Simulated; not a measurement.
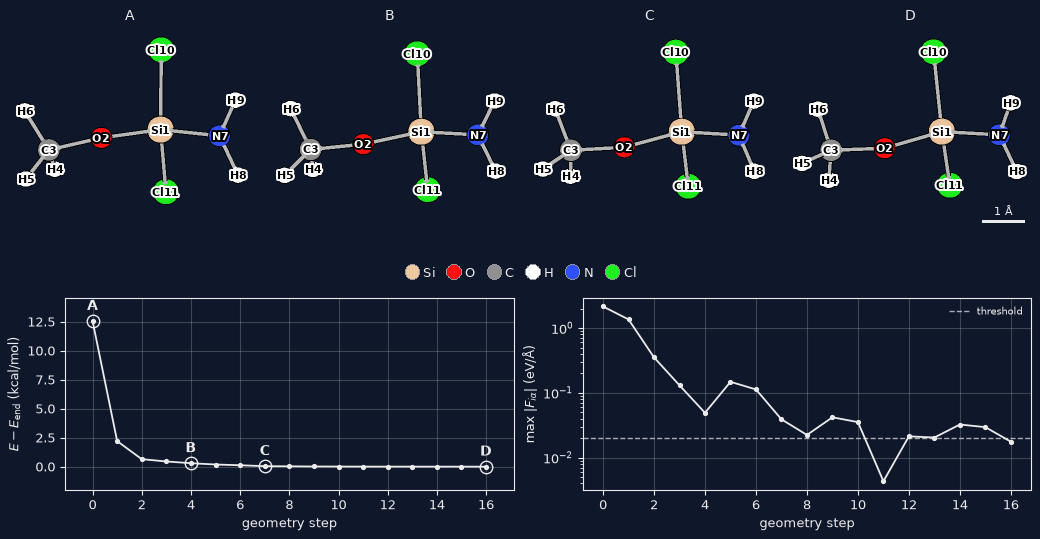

Frames of a relaxation of CH$_{5}$Cl$_{2}$NOSi, marked on the history of the run. A ball-and-stick model, seen at a tilt.

The run prepares the start of a later molecular dynamics calculation, from a guessed geometry.

Theory: RKS PBE0-D4/def2-SVP.

Input file:
```yaml
crystal:
  periodic: [false, false, false]
  atoms:
    - { symbol: Si, position_ang: [0.0, 0.0, 0.0] }
    - { symbol: O, position_ang: [0.0, 0.0, 1.68] }
    - { symbol: C, position_ang: [-1.1112, -0.3437, 2.4945] }
    - { symbol: H, position_ang: [-1.814, -0.9775, 1.9143] }
    - { symbol: H, position_ang: [-0.7584, -0.9037, 3.3856] }
    - { symbol: H, position_ang: [-1.6313, 0.5809, 2.8212] }
    - { symbol: "N", position_ang: [1.7163, 0.0, -0.6061] }
    - { symbol: H, position_ang: [2.2145, -0.918, -0.7868] }
    - { symbol: H, position_ang: [2.2175, 0.918, -0.7783] }
    - { symbol: Cl, position_ang: [-1.0032, 1.7381, -0.7093] }
    - { symbol: Cl, position_ang: [-1.0032, -1.7381, -0.7093] }
basis:
  gaussian: { orbitals: def2-SVP }
hamiltonian:
  xc: pbe0
  dispersion: d4
relax:
  f_tol: 0.02
  max_steps: 40
```

Launched with:
```bash
dft run input.yaml --threads 2 --pin off --max-ram 3072MiB --backend cpu --events-out ev --progress --plain --runs-dir out
```

Q: What happens along the run?

A: H6 moves most after the best rigid fit: 0.42 Å. By element the largest moves are H 0.42 Å, Cl 0.31 Å, O 0.26 Å, N 0.13 Å, Si 0.07 Å, C 0.06 Å. Some distances before and after: Si1–N7 1.820 → 1.689 Å, Si1–Cl10 2.128 → 2.058 Å, N7–H8 1.060 → 1.013 Å, Si1–O2 1.680 → 1.641 Å. Among the angles between lasting bonds that change: H8–N7–H9 120.0° → 113.5°, O2–Si1–N7 109.5° → 113.8°. Among other motions, groups turn about O2–C3 by about 35°. Over 16 geometry steps the energy falls by 12.6 kcal/mol. Largest force component: 2.2 eV/Å at the start, 0.018 eV/Å at the end. The forces were under the threshold at step 11 (counted from 0), but the run went on from there. From step 0 to 4: Cl10 moves most (0.19 Å), energy −12.3 kcal/mol. From step 4 to 7: H4 moves most (0.19 Å), energy −0.26 kcal/mol. From step 7 to 16: H atoms move most (0.14 Å), energy −0.04 kcal/mol.

Run time: the PBE0-D4/def2-SVP relaxation behind this (11 atoms in its input) took 91 s of wall time on 2 threads of Arm Neoverse V1, with a peak memory of 0.28 GiB. The host was shared with other jobs. The program was a development build.
